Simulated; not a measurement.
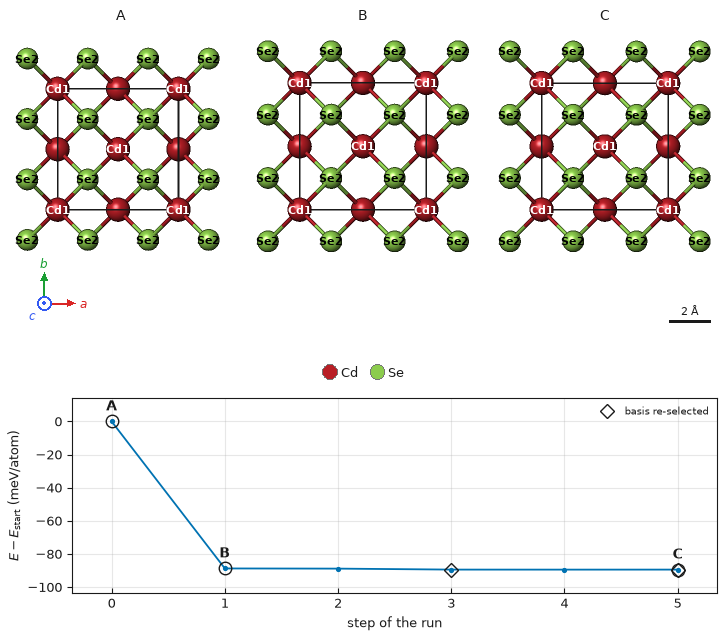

Frames of a relaxation of crystalline CdSe (built on the zincblende type), marked on the history of the run. The picture is a ball-and-stick view of the conventional cell (4 times the calculation's cell), seen along the c axis. Lengths and directions refer to the drawn axes.

Level of theory: DFT, PBE, plane waves, PAW. (plane-wave cutoff 420 eV; k-point mesh 6 × 6 × 6; occupations fermi dirac; smearing width 0.02 eV; no spin polarisation; cell and atoms relaxed; force threshold 0.005 eV/Å)

### What happens along the run?

After 3 accepted moves (5 points after the start) the energy has fallen by 89.4 meV per atom. All forces vanish by symmetry, so only the cell relaxes. The pressure goes from 8.52 to 0.00 GPa. At 2 points the geometry stayed and the basis and grid were re-selected for the new cell (energy shift of 0.6 meV per atom at most each time). No atom moves by more than 0.005 Å relative to the cell. Cell: a = b = c 5.918 → 6.196 Å (+4.7 %). Volume +14.8 %. Near-neighbour distances that change, for instance: Cd1–Se2 2.563 → 2.683 Å. The space group stays F-43m (No. 216). Energy changes below include the shifts from bases selected anew. From step 0 to 1: volume +15.3 %, energy −88.7 meV per atom. From step 1 to 5: volume −0.5 %, energy −0.7 meV per atom.

| step | E − E(0), meV/atom | pressure, GPa | volume, Å³/atom | note |
| --- | --- | --- | --- | --- |
| 0 | 0.00 | 8.52 | 25.909 |  |
| 1 | -88.72 | -0.20 | 29.886 |  |
| 2 | -88.82 | -0.05 | 29.779 |  |
| 3 | -89.41 | -0.06 | 29.779 | same geometry, new basis |
| 4 | -89.43 | 0.00 | 29.740 |  |
| 5 | -89.41 | 0.00 | 29.740 | same geometry, new basis |

Cost: the PBE relaxation behind this (2 atoms in its input) took 5.6 s on 2 threads of Arm Neoverse V1, with a peak memory of 0.34 GiB. Command: `dft run input.yaml --threads 2 --pin off --max-ram 2211MiB --backend cpu --events-out ev --progress --plain --runs-dir out`. The host was shared, and the program was a development build.
